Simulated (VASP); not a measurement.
# InSe monolayer under biaxial strain, part 4 of 7

How do the gap and the band positions of InSe monolayer follow biaxial strain?

VASP 6.6.1, plane waves and PAW; the level of theory is named at each step.

So far, gap on the k-mesh (eV): step 2 (relaxing the monolayer) 1.63; step 5 (strained, atoms relaxed, biaxial strain -0.04) 2.04.

## (7) Strained, atoms relaxed, biaxial strain -0.03

This step: PBE with D3(BJ); plane waves and PAW (In, Se) (VASP 6.6.1).

INCAR

```
SYSTEM = InSe
PREC = Normal
ENCUT = 350
EDIFF = 1E-06
NELM = 120
ISMEAR = 0
SIGMA = 0.03
LREAL = .FALSE.
ALGO = Fast
GGA = PE
IVDW = 12
NBANDS = 15
LORBIT = 11
LWAVE = .FALSE.
LCHARG = .FALSE.
KPAR = 4
IBRION = 2
NSW = 30
ISIF = 2
EDIFFG = -0.015
POTIM = 0.4
MAXMIX = 40
IDIPOL = 3
LDIPOL = .TRUE.
DIPOL = 0.5 0.5 0.5
```

POSCAR

```
InSe
1.0
    3.9165888346      0.0000000000      0.0000000000
   -1.9582944173      3.3918654270      0.0000000000
    0.0000000000      0.0000000000     22.0000000000
In Se
2 2
Direct
    0.3333333333      0.6666666667      0.4366860628
    0.3333333333      0.6666666667      0.5633139372
    0.6666666667      0.3333333333      0.3773759262
    0.6666666667      0.3333333333      0.6226240738
```

KPOINTS

```
Automatic mesh
0
Gamma
9 9 1
0 0 0
```

PAW data sets: In and Se (PBE family, release 64).

Run with:

```
> mpirun -np 4 vasp_std
```

Log:

```text
[... set-up lines as in an earlier step ...]
 entering main loop
       N       E                     dE             d eps       ncg     rms          rms(c)
DAV:   1     0.103828348549E+03    0.10383E+03   -0.43713E+03   360   0.605E+02
DAV:   2    -0.102437201659E+01   -0.10485E+03   -0.98650E+02   536   0.131E+02
DAV:   3    -0.142092435519E+02   -0.13185E+02   -0.13083E+02   451   0.543E+01
DAV:   4    -0.145592646286E+02   -0.35002E+00   -0.34929E+00   494   0.108E+01
[...]
RMM:  17    -0.140474794485E+02   -0.20060E-05   -0.64609E-07   253   0.416E-03    0.578E-03
RMM:  18    -0.140474896754E+02   -0.10227E-04   -0.25175E-06   290   0.604E-03    0.353E-03
RMM:  19    -0.140474898043E+02   -0.12898E-06   -0.19300E-07   233   0.225E-03
   1 F= -.14989296E+02 E0= -.14989296E+02  d E =-.149893E+02
[... from here on, the cycles between the ionic steps are left out ...]
   2 F= -.15016810E+02 E0= -.15016810E+02  d E =-.275137E-01
   3 F= -.15017661E+02 E0= -.15017661E+02  d E =-.283654E-01
   4 F= -.15020054E+02 E0= -.15020054E+02  d E =-.239248E-02
   5 F= -.15024573E+02 E0= -.15024573E+02  d E =-.691177E-02
   6 F= -.15022390E+02 E0= -.15022390E+02  d E =-.472863E-02
   7 F= -.15025455E+02 E0= -.15025455E+02  d E =-.779381E-02
[...]
reached required accuracy - stopping structural energy minimisation
```

Elapsed: 53 s, on 4 MPI ranks of AMD EPYC 7571, shared host; peak memory 0.76 GiB.

Parts of OUTCAR (step 7):

```text
 Edisp (eV)   -0.92670

 Edisp (eV)   -0.93218

  Total       1.87302     1.87302    -0.02339     0.00000    -0.00000     0.00000
  in kB      10.26797    10.26797    -0.12821     0.00000    -0.00000     0.00000
  external pressure =        6.80 kB  Pullay stress =        0.00 kB

 POSITION                                       TOTAL-FORCE (eV/Angst)
 -----------------------------------------------------------------------------------
     -0.00000      2.26124      9.60983        -0.000000     -0.000000      0.000113
     -0.00000      2.26124     12.39017        -0.000000     -0.000000     -0.000113
      1.95829      1.13062      8.23758         0.000000      0.000000      0.000660
      1.95829      1.13062     13.76242        -0.000000      0.000000     -0.000660
 -----------------------------------------------------------------------------------
    total drift:                                0.000002     -0.000001      0.000000

  FREE ENERGIE OF THE ION-ELECTRON SYSTEM (eV)
  ---------------------------------------------------
  free  energy   TOTEN  =       -15.0254550009 eV

  energy  without entropy=      -15.0254550009  energy(sigma->0) =      -15.02545500

[... 2 parts as in an earlier step ...]

[... 2 further parts left out ...]
[key lines of the parts left out:]
E-fermi :  -2.6756
```

The steps of the relaxation:

| step | energy less that of the first step (eV) | largest force (eV/Å) |
| --- | --- | --- |
| 1 | 0.0000 | 0.5604 |
| 2 | -0.0275 | 0.2015 |
| 3 | -0.0284 | 0.1279 |
| 4 | -0.0308 | 0.1100 |
| 5 | -0.0353 | 0.0432 |
| 6 | -0.0331 | 0.0830 |
| 7 | -0.0362 | 0.0007 |

The atoms that moved most (Å):

| atom | dx | dy | dz | length |
| --- | --- | --- | --- | --- |
| Se4 | 0.000 | 0.000 | 0.065 | 0.065 |
| Se3 | 0.000 | 0.000 | -0.065 | 0.065 |

The relaxed structure:

```cif
data_structure
_symmetry_space_group_name_H-M 'P 1'
_symmetry_Int_Tables_number 1
_cell_length_a 3.9166
_cell_length_b 3.9166
_cell_length_c 22.0000
_cell_angle_alpha 90.000
_cell_angle_beta 90.000
_cell_angle_gamma 120.000
_cell_volume 292.26
loop_
_atom_site_label
_atom_site_type_symbol
_atom_site_fract_x
_atom_site_fract_y
_atom_site_fract_z
_atom_site_occupancy
In1 In 0.33333 0.66667 0.43681 1
In2 In 0.33333 0.66667 0.56319 1
Se3 Se 0.66667 0.33333 0.37444 1
Se4 Se 0.66667 0.33333 0.62556 1
```

The run ended after 7 ionic steps, 0.036 eV below its first step, once the forces on the free atoms met EDIFFG = -0.015.

## (8) Strained, levels with spin-orbit coupling, biaxial strain -0.03

This step: PBE with D3(BJ), spin-orbit coupling; plane waves and PAW (In, Se) (VASP 6.6.1).

INCAR

```
SYSTEM = InSe
PREC = Normal
ENCUT = 350
EDIFF = 1E-06
NELM = 120
ISMEAR = 0
SIGMA = 0.03
LREAL = .FALSE.
ALGO = Fast
GGA = PE
IVDW = 12
LNONCOLLINEAR = .TRUE.
MAGMOM = 0 0 0 0 0 0 0 0 0 0 0 0
NBANDS = 30
GGA_COMPAT = .FALSE.
LASPH = .TRUE.
LSORBIT = .TRUE.
LWAVE = .FALSE.
LCHARG = .FALSE.
KPAR = 4
IDIPOL = 3
LDIPOL = .TRUE.
DIPOL = 0.5 0.5 0.5
LVHAR = .TRUE.
LVACPOTAV = .TRUE.
```

POSCAR

```
InSe
1.0
    3.9165888346      0.0000000000      0.0000000000
   -1.9582944173      3.3918654270      0.0000000000
    0.0000000000      0.0000000000     22.0000000000
In Se
2 2
Direct
    0.3333333333      0.6666666667      0.4368102419
    0.3333333333      0.6666666667      0.5631897581
    0.6666666667      0.3333333333      0.3744355115
    0.6666666667      0.3333333333      0.6255644885
```

KPOINTS is that of step 7.

KPOINTS_OPT

```
Line mode
14
Line-mode
Reciprocal
  0.00000000   0.00000000   0.00000000 GAMMA
  0.50000000   0.00000000   0.00000000 M

  0.50000000   0.00000000   0.00000000 M
  0.33333333   0.33333333   0.00000000 K

  0.33333333   0.33333333   0.00000000 K
  0.00000000   0.00000000   0.00000000 GAMMA
```

Run with:

```
> mpirun -np 4 vasp_ncl
```

Log:

```text
[... set-up lines as in an earlier step ...]
 entering main loop
       N       E                     dE             d eps       ncg     rms          rms(c)
DAV:   1     0.105403889660E+03    0.10540E+03   -0.43814E+03  1140   0.618E+02
DAV:   2     0.128186333849E+01   -0.10412E+03   -0.10007E+03  1716   0.134E+02
DAV:   3    -0.141576028524E+02   -0.15439E+02   -0.15275E+02  1438   0.569E+01
DAV:   4    -0.146749994888E+02   -0.51740E+00   -0.51595E+00  1470   0.126E+01
[...]
RMM:  21    -0.141687621007E+02   -0.36032E-05   -0.10428E-07   812   0.112E-03    0.388E-04
RMM:  22    -0.141687644209E+02   -0.23201E-05   -0.14227E-07   910   0.137E-03    0.216E-04
RMM:  23    -0.141687648416E+02   -0.42075E-06   -0.18446E-08   574   0.847E-04
 [... a notice as in an earlier step ...]

   1 F= -.15100949E+02 E0= -.15100949E+02  d E =-.682698E-20  mag=    -0.0000    -0.0000    -0.0000
 Start KPOINTS_OPT (optional k-point list driver)
k-point batch [1-19\42]
       N       E                     dE             ncg
DAV:   1    -0.294523858768E+03   -0.53424E+04     1148
DAV:   2    -0.214678313049E+04   -0.18523E+04     1730
DAV:   3    -0.242323759728E+04   -0.27645E+03     1396
DAV:   4    -0.243241714149E+04   -0.91795E+01     1438
DAV:   5    -0.243265084397E+04   -0.23370E+00     1528
DAV:   6    -0.243265889441E+04   -0.80504E-02     1462
DAV:   7    -0.243265923834E+04   -0.34393E-03     1552
DAV:   8    -0.243265925477E+04   -0.16432E-04     1432
DAV:   9    -0.243265925564E+04   -0.86255E-06     1172
[...]
k-point batch [39-42\42]
       N       E                     dE             ncg
DAV:   1     0.556602278516E+04   -0.12685E+03      248
DAV:   2     0.521518592715E+04   -0.35084E+03      380
DAV:   3     0.515505701725E+04   -0.60129E+02      290
DAV:   4     0.515315034411E+04   -0.19067E+01      336
DAV:   5     0.515308909678E+04   -0.61247E-01      330
DAV:   6     0.515308692456E+04   -0.21722E-02      334
DAV:   7     0.515308687390E+04   -0.50657E-04      342
DAV:   8     0.515308687150E+04   -0.24000E-05      276
DAV:   9     0.515308687140E+04   -0.10834E-06      268
```

The job ended after 3 min (4 MPI ranks; peak memory 1.9 GiB; 12 min of CPU time).

OUTCAR, selected parts (step 8):

```text
 Edisp (eV)   -0.93218

  Total       1.86112     1.86112    -0.03895     0.00000     0.00000    -0.00000
  in kB      10.20269    10.20269    -0.21350     0.00000     0.00000    -0.00000
  external pressure =        6.73 kB  Pullay stress =        0.00 kB

 POSITION                                       TOTAL-FORCE (eV/Angst)
 -----------------------------------------------------------------------------------
     -0.00000      2.26124      9.60983         0.000000     -0.000000      0.008752
     -0.00000      2.26124     12.39017         0.000000     -0.000000     -0.008752
      1.95829      1.13062      8.23758        -0.000000      0.000000     -0.000902
      1.95829      1.13062     13.76242        -0.000000      0.000000      0.000902
 -----------------------------------------------------------------------------------
    total drift:                                0.000001     -0.000001     -0.000000

  FREE ENERGIE OF THE ION-ELECTRON SYSTEM (eV)
  ---------------------------------------------------
  free  energy   TOTEN  =       -15.1009490208 eV

  energy  without entropy=      -15.1009490208  energy(sigma->0) =      -15.10094902

[... 2 parts as in an earlier step ...]

[... 1 further part left out ...]
[key lines of the parts left out:]
E-fermi :  -2.5298
```

## (9) Strained, atoms relaxed, biaxial strain -0.02

This step: PBE with D3(BJ); plane waves and PAW (In, Se) (VASP 6.6.1).

INCAR

```
SYSTEM = InSe
PREC = Normal
ENCUT = 350
EDIFF = 1E-06
NELM = 120
ISMEAR = 0
SIGMA = 0.03
LREAL = .FALSE.
ALGO = Fast
GGA = PE
IVDW = 12
NBANDS = 15
LORBIT = 11
LWAVE = .FALSE.
LCHARG = .FALSE.
KPAR = 4
IBRION = 2
NSW = 30
ISIF = 2
EDIFFG = -0.015
POTIM = 0.4
MAXMIX = 40
IDIPOL = 3
LDIPOL = .TRUE.
DIPOL = 0.5 0.5 0.5
```

POSCAR

```
InSe
1.0
    3.9569660390      0.0000000000      0.0000000000
   -1.9784830195      3.4268331118      0.0000000000
    0.0000000000      0.0000000000     22.0000000000
In Se
2 2
Direct
    0.3333333333      0.6666666667      0.4366860628
    0.3333333333      0.6666666667      0.5633139372
    0.6666666667      0.3333333333      0.3773759262
    0.6666666667      0.3333333333      0.6226240738
```

KPOINTS is that of step 8.

Run with:

```
> mpirun -np 4 vasp_std
```

Log:

```text
[... set-up lines as in an earlier step ...]
 entering main loop
       N       E                     dE             d eps       ncg     rms          rms(c)
DAV:   1     0.104418514918E+03    0.10442E+03   -0.46044E+03   360   0.622E+02
DAV:   2    -0.829829307494E+00   -0.10525E+03   -0.98607E+02   530   0.131E+02
DAV:   3    -0.142804053714E+02   -0.13451E+02   -0.13334E+02   486   0.552E+01
DAV:   4    -0.146279857421E+02   -0.34758E+00   -0.34700E+00   479   0.108E+01
[...]
RMM:  19    -0.141205554618E+02   -0.19621E-05   -0.11991E-07   187   0.171E-03    0.224E-03
RMM:  20    -0.141205608758E+02   -0.54141E-05   -0.34340E-07   220   0.207E-03    0.502E-04
RMM:  21    -0.141205612343E+02   -0.35850E-06   -0.21177E-08   139   0.936E-04
   1 F= -.15041859E+02 E0= -.15041859E+02  d E =-.150419E+02
[... from here on, the cycles between the ionic steps are left out ...]
   2 F= -.15053250E+02 E0= -.15053250E+02  d E =-.113910E-01
   3 F= -.15053770E+02 E0= -.15053770E+02  d E =-.119112E-01
   4 F= -.15054786E+02 E0= -.15054786E+02  d E =-.101578E-02
   5 F= -.15056749E+02 E0= -.15056749E+02  d E =-.297957E-02
   6 F= -.15055995E+02 E0= -.15055995E+02  d E =-.222543E-02
   7 F= -.15057182E+02 E0= -.15057182E+02  d E =-.341244E-02
[...]
reached required accuracy - stopping structural energy minimisation
```

It took 53 s on 4 MPI ranks; peak memory 0.79 GiB; 3.4 min of CPU time.

From OUTCAR (step 9):

```text
 Edisp (eV)   -0.91156

 Edisp (eV)   -0.91491

  Total       1.20493     1.20493    -0.02891     0.00000     0.00000     0.00000
  in kB       6.47134     6.47134    -0.15524     0.00000     0.00000     0.00000
  external pressure =        4.26 kB  Pullay stress =        0.00 kB

 POSITION                                       TOTAL-FORCE (eV/Angst)
 -----------------------------------------------------------------------------------
     -0.00000      2.28456      9.60862        -0.000000      0.000000      0.001234
     -0.00000      2.28456     12.39138        -0.000000      0.000000     -0.001234
      1.97848      1.14228      8.25878         0.000000      0.000000      0.000200
      1.97848      1.14228     13.74122         0.000000     -0.000000     -0.000200
 -----------------------------------------------------------------------------------
    total drift:                                0.000002     -0.000001      0.000000

  FREE ENERGIE OF THE ION-ELECTRON SYSTEM (eV)
  ---------------------------------------------------
  free  energy   TOTEN  =       -15.0571822992 eV

  energy  without entropy=      -15.0571822992  energy(sigma->0) =      -15.05718230

[... 2 parts as in an earlier step ...]

[... 2 further parts left out ...]
[key lines of the parts left out:]
E-fermi :  -2.7819
```

The steps of the relaxation:

| step | energy less that of the first step (eV) | largest force (eV/Å) |
| --- | --- | --- |
| 1 | 0.0000 | 0.3552 |
| 2 | -0.0114 | 0.1382 |
| 3 | -0.0119 | 0.0827 |
| 4 | -0.0129 | 0.0707 |
| 5 | -0.0149 | 0.0297 |
| 6 | -0.0141 | 0.0460 |
| 7 | -0.0153 | 0.0012 |

The atoms that moved most (Å):

| atom | dx | dy | dz | length |
| --- | --- | --- | --- | --- |
| Se4 | 0.000 | 0.000 | 0.043 | 0.043 |
| Se3 | 0.000 | 0.000 | -0.043 | 0.043 |

Final coordinates:

```xyz
4
Lattice="3.9570 0.0000 0.0000 -1.9785 3.4268 0.0000 0.0000 0.0000 22.0000" Properties=species:S:1:pos:R:3
In    0.0000    2.2846    9.6086
In    0.0000    2.2846   12.3914
Se    1.9785    1.1423    8.2588
Se    1.9785    1.1423   13.7412
```

The run ended after 7 ionic steps, 0.015 eV below its first step, once the forces on the free atoms met EDIFFG = -0.015.

## (10) Strained, levels with spin-orbit coupling, biaxial strain -0.02

This step: PBE with D3(BJ), spin-orbit coupling; plane waves and PAW (In, Se) (VASP 6.6.1).

INCAR

```
SYSTEM = InSe
PREC = Normal
ENCUT = 350
EDIFF = 1E-06
NELM = 120
ISMEAR = 0
SIGMA = 0.03
LREAL = .FALSE.
ALGO = Fast
GGA = PE
IVDW = 12
LNONCOLLINEAR = .TRUE.
MAGMOM = 0 0 0 0 0 0 0 0 0 0 0 0
NBANDS = 30
GGA_COMPAT = .FALSE.
LASPH = .TRUE.
LSORBIT = .TRUE.
LWAVE = .FALSE.
LCHARG = .FALSE.
KPAR = 4
IDIPOL = 3
LDIPOL = .TRUE.
DIPOL = 0.5 0.5 0.5
LVHAR = .TRUE.
LVACPOTAV = .TRUE.
```

POSCAR

```
InSe
1.0
    3.9569660390      0.0000000000      0.0000000000
   -1.9784830195      3.4268331118      0.0000000000
    0.0000000000      0.0000000000     22.0000000000
In Se
2 2
Direct
    0.3333333333      0.6666666667      0.4367555333
    0.3333333333      0.6666666667      0.5632444667
    0.6666666667      0.3333333333      0.3753988932
    0.6666666667      0.3333333333      0.6246011068
```

KPOINTS is that of step 9.

KPOINTS_OPT is that of step 8.

Run with:

```
> mpirun -np 4 vasp_ncl
```

Log:

```text
[... set-up lines as in an earlier step ...]
 entering main loop
       N       E                     dE             d eps       ncg     rms          rms(c)
DAV:   1     0.105032658251E+03    0.10503E+03   -0.43343E+03  1148   0.612E+02
DAV:   2     0.161912843081E+01   -0.10341E+03   -0.99610E+02  1654   0.135E+02
DAV:   3    -0.141809168680E+02   -0.15800E+02   -0.15621E+02  1458   0.573E+01
DAV:   4    -0.147176921895E+02   -0.53678E+00   -0.53516E+00  1430   0.129E+01
[...]
RMM:  21    -0.142175562582E+02   -0.35921E-05   -0.11086E-07   812   0.118E-03    0.307E-04
RMM:  22    -0.142175585385E+02   -0.22803E-05   -0.14591E-07   910   0.134E-03    0.116E-04
RMM:  23    -0.142175587663E+02   -0.22784E-06   -0.14178E-08   531   0.798E-04
 [... a notice as in an earlier step ...]

   1 F= -.15132468E+02 E0= -.15132468E+02  d E =-.116827E-11  mag=    -0.0000     0.0000     0.0000
 Start KPOINTS_OPT (optional k-point list driver)
k-point batch [1-19\42]
       N       E                     dE             ncg
DAV:   1    -0.284486007644E+03   -0.53138E+04     1140
DAV:   2    -0.215631206794E+04   -0.18718E+04     1750
DAV:   3    -0.244262643556E+04   -0.28631E+03     1390
DAV:   4    -0.245235372440E+04   -0.97273E+01     1442
DAV:   5    -0.245261000716E+04   -0.25628E+00     1480
DAV:   6    -0.245261983906E+04   -0.98319E-02     1524
DAV:   7    -0.245262022066E+04   -0.38160E-03     1522
DAV:   8    -0.245262023475E+04   -0.14091E-04     1452
DAV:   9    -0.245262023553E+04   -0.78147E-06     1102
[...]
k-point batch [39-42\42]
       N       E                     dE             ncg
DAV:   1     0.555225065655E+04   -0.12802E+03      248
DAV:   2     0.520441880689E+04   -0.34783E+03      376
DAV:   3     0.514531292129E+04   -0.59106E+02      294
DAV:   4     0.514367890548E+04   -0.16340E+01      344
DAV:   5     0.514362830186E+04   -0.50604E-01      316
DAV:   6     0.514362601607E+04   -0.22858E-02      328
DAV:   7     0.514362593012E+04   -0.85948E-04      354
DAV:   8     0.514362592747E+04   -0.26458E-05      296
DAV:   9     0.514362592738E+04   -0.97024E-07      266
```

It took 3.4 min on 4 MPI ranks; peak memory 2 GiB; 12 min of CPU time.

Parts of OUTCAR (step 10):

```text
 Edisp (eV)   -0.91491

  Total       1.20267     1.20267    -0.04353     0.00000     0.00000     0.00000
  in kB       6.45920     6.45920    -0.23381     0.00000     0.00000     0.00000
  external pressure =        4.23 kB  Pullay stress =        0.00 kB

 POSITION                                       TOTAL-FORCE (eV/Angst)
 -----------------------------------------------------------------------------------
     -0.00000      2.28456      9.60862        -0.000000      0.000000      0.009455
     -0.00000      2.28456     12.39138        -0.000000      0.000000     -0.009455
      1.97848      1.14228      8.25878         0.000000     -0.000000     -0.000993
      1.97848      1.14228     13.74122         0.000000     -0.000000      0.000993
 -----------------------------------------------------------------------------------
    total drift:                                0.000002     -0.000001     -0.000000

  FREE ENERGIE OF THE ION-ELECTRON SYSTEM (eV)
  ---------------------------------------------------
  free  energy   TOTEN  =       -15.1324684280 eV

  energy  without entropy=      -15.1324684280  energy(sigma->0) =      -15.13246843

[... 2 parts as in an earlier step ...]

[... 1 further part left out ...]
[key lines of the parts left out:]
E-fermi :  -2.7389
```

On-site spin-orbit energy by atom:

| atom | on-site spin-orbit energy (eV) |
| --- | --- |
| In1 | -0.0329 |
| In2 | -0.0329 |
| Se3 | -0.0414 |
| Se4 | -0.0414 |

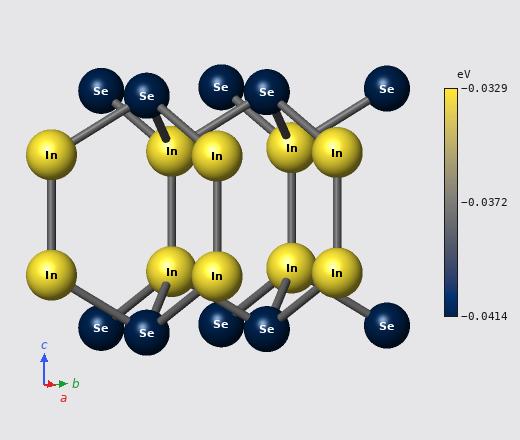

Atoms coloured by on-site spin-orbit energy. 1×2×1 cells are drawn. Some periodic images of atoms are drawn too.

(Continued in part 5 of 7.)

[Lines on the potential files, build, host, timing and source positions are cut from VASP's logs without a mark.]

[Logs are printed without paths, hosts, clocks, repeated set-up lines and the standing remarks that a program may print on its own settings, such as how far it seeks lower states.]

[Hosts, paths, dates, database ids (printed as entryN), source tags and the programs' standing remarks are cut or masked in the printed files.]

[Runs that stopped without an error message from VASP are left out.]

[In band tables of VASP the shares of atoms and orbitals are scaled to a sum of 1 inside the atoms' spheres.]
